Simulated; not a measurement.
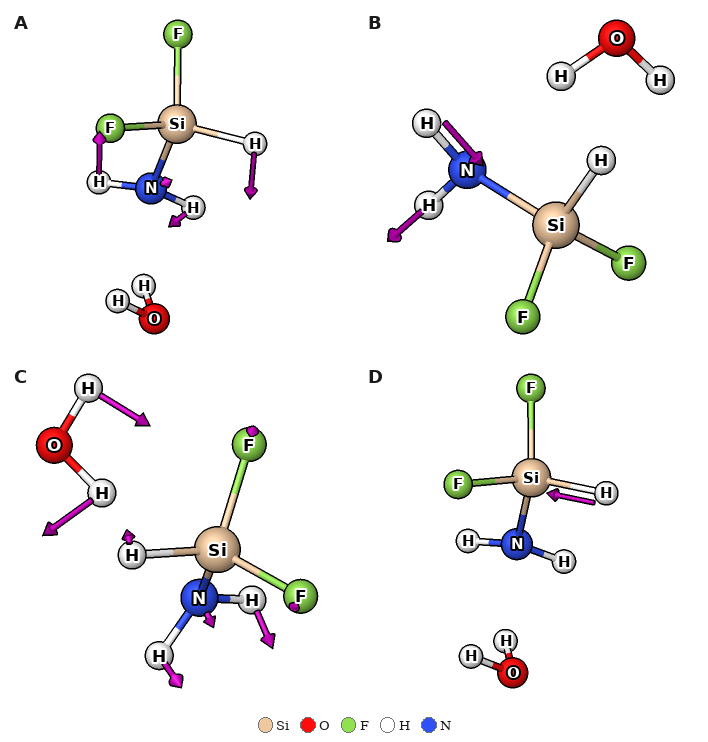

4 normal modes of one molecule or complex, as arrows. Harmonic vibrations computed with RKS PBE0-D4/def2-TZVP at a stationary point of the same level.

Match the panels to the wavenumbers 272 cm⁻¹, 893 cm⁻¹, 2332 cm⁻¹, 3676 cm⁻¹.

A: 893 cm⁻¹
B: 3676 cm⁻¹, out-of-phase stretching of 2 N–H bonds
C: 272 cm⁻¹
D: 2332 cm⁻¹, Si–H stretching

Run time: the PBE0-D4/def2-TZVP vibrational analysis behind this (10 atoms in its input) took 3.1 min on 4 threads of AMD EPYC. The host was shared, so the time is rough. The program was a development build.
